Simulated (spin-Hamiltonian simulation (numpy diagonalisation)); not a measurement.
# A boron centre: a simulated EPR spectrum

A spin Hamiltonian for a spin-1/2 centre with a boron nucleus, solved numerically at 9.8 GHz and averaged over a powder, gives this EPR spectrum. It is a simulation with set parameters, not a fit to a sample.

Parameters: spin S = 1/2; g = 2.0046, 2.0014 and 2.0048 along x, y and z; A⊥(¹¹B) = 161 MHz and A∥(¹¹B) = 171 MHz; four neighbouring Na atoms with an isotropic coupling of 46.3 MHz and a dipolar one of 1.30 MHz to ²³Na; line width 1.5 mT from peak to peak.

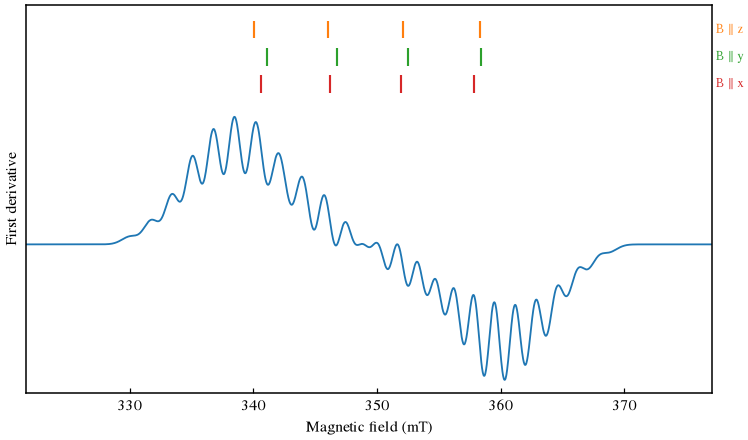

The marks above the curve show where single crystallites absorb with the field along the named axis, the nucleus included, without the splitting by neighbouring nuclei. The ¹¹B nucleus (spin 3/2) splits the signal into four. The widest comb belongs to crystallites whose z axis lies along the field: 340.0 to 358.3 mT in steps of 6.09 mT on average, which is |A| = 171 MHz at g = 2.005. A fifth of natural boron is ¹⁰B, whose spin of 3 adds seven lines of its own. The nuclei of neighbouring atoms divide or blur these lines further. The anisotropy of g shifts the field by 0.59 mT at most, less than the line width of 1.5 mT, so it isn't resolved.
